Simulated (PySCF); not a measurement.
C$_{4}$H$_{12}$S$_{3}$Si: single-point calculation

- system: C$_{4}$H$_{12}$S$_{3}$Si
- method: B3LYP/pcseg-1 single-point energy, gas phase (PySCF 2.14.0)

The geometry comes from this level: PBE0-D3(BJ)/def2-SVP.

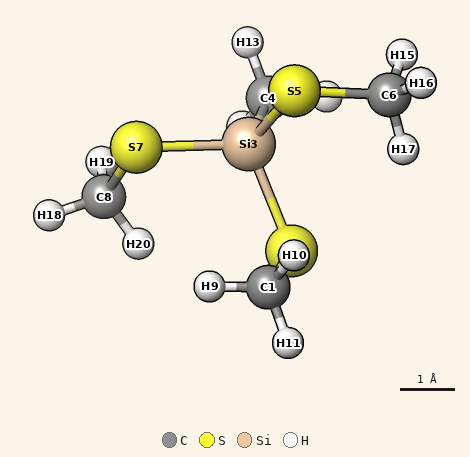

*The input geometry (ball-and-stick view, seen at a tilt; atoms are numbered from 1 in the order of the input).*

Bond lengths as drawn: C–H 1.10 Å, C–S 1.82 Å, C–Si 1.87 Å and S–Si 2.14 to 2.15 Å.

Input:
```
{"job": {"xc": "B3LYP", "basis": "pcseg-1", "kind": "sp"}, "charge": 0, "multiplicity": 1}
C     -0.326298     0.059650     2.585050
S     -1.172317     0.590929     1.061425
Si     0.242311    -0.113299    -0.391688
C     -0.475279     0.355585    -2.052176
S      0.581004    -2.215969    -0.169752
C     -1.129417    -2.803305    -0.412028
S      2.186184     0.712816    -0.035052
C      1.765621     2.482876    -0.172384
H      0.654901     0.546762     2.666776
H     -0.190794    -1.030450     2.586359
H     -0.962483     0.357840     3.428453
H     -0.606008     1.445962    -2.126931
H      0.199675     0.021551    -2.853788
H     -1.460104    -0.114543    -2.196378
H     -1.410907    -2.784578    -1.474019
H     -1.162739    -3.840316    -0.052956
H     -1.834056    -2.195328     0.173944
H      2.607336     3.043403     0.255040
H      1.634622     2.781664    -1.221723
H      0.853602     2.709428     0.398791
```

The first line tells a small driver script what to run in PySCF; the rest is the geometry in Å.

Run on 1 CPU thread, shared host.

Launch command:
```bash
OMP_NUM_THREADS=1 python <driver script> task.json out
```

Output:
```
coarse grid: 18280 points
cycle   1  E = -1643.6876055099  dE =  4.702e-01  |g| = 4.448e-01  |ddm| = 4.569e+00
cycle   2  E = -1643.6794501607  dE =  8.155e-03  |g| = 4.844e-01  |ddm| = 1.236e+00
cycle   3  E = -1643.7458050356  dE = -6.635e-02  |g| = 5.994e-02  |ddm| = 6.623e-01
cycle   4  E = -1643.7468229046  dE = -1.018e-03  |g| = 2.205e-02  |ddm| = 1.386e-01
cycle   5  E = -1643.7469700265  dE = -1.471e-04  |g| = 6.945e-03  |ddm| = 4.391e-02
cycle   6  E = -1643.7469828474  dE = -1.282e-05  |g| = 1.459e-03  |ddm| = 8.837e-03
cycle   7  E = -1643.7469834178  dE = -5.704e-07  |g| = 3.044e-04  |ddm| = 2.202e-03
final grid: 156464 points
cycle   8  E = -1643.8028646641  dE = -2.702e-05  |g| = 6.200e-03  |ddm| = 2.379e-02
cycle   9  E = -1643.8028577498  dE =  6.914e-06  |g| = 8.051e-03  |ddm| = 1.275e-02
cycle  10  E = -1643.8028747246  dE = -1.697e-05  |g| = 5.996e-04  |ddm| = 7.722e-03
cycle  11  E = -1643.8028748479  dE = -1.234e-07  |g| = 1.278e-04  |ddm| = 1.274e-03
cycle  12  E = -1643.8028748521  dE = -4.122e-09  |g| = 5.408e-05  |ddm| = 2.475e-04
cycle  13  E = -1643.8028748529  dE = -8.049e-10  |g| = 1.418e-05  |ddm| = 8.471e-05
```

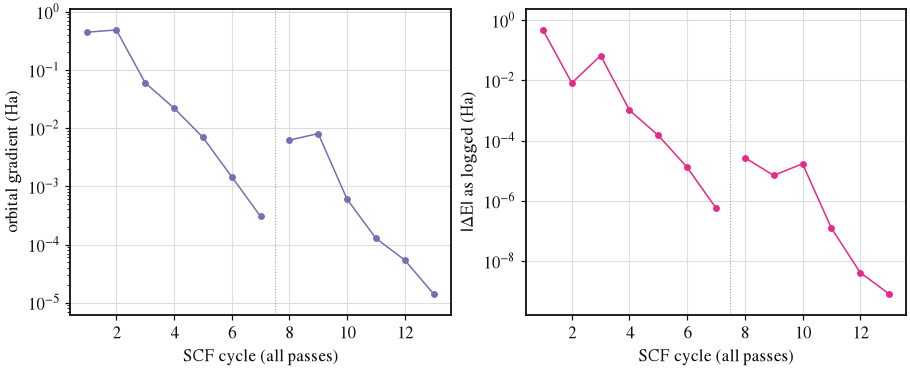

*Convergence of the self-consistent field: orbital gradient and size of the energy change against the SCF cycle. The dotted line marks the change from a coarse to the final integration grid.*

The first 7 cycles use a coarse grid, the final grid takes over at cycle 8, and the field converges after 13 cycles in all.

```
converged SCF energy = -1643.8028748529
```

Summary:

| quantity | value |
| --- | --- |
| outcome | converged |
| total energy | −1643.802875 hartree |
| HOMO | −6.58 eV |
| LUMO | −0.19 eV |
| dipole moment | 1.78 D |
| wall time | 11 s |
| peak memory | 0.9 GiB |

Hardware: one thread of Intel Xeon 6975P-C. The machine was shared with other jobs.
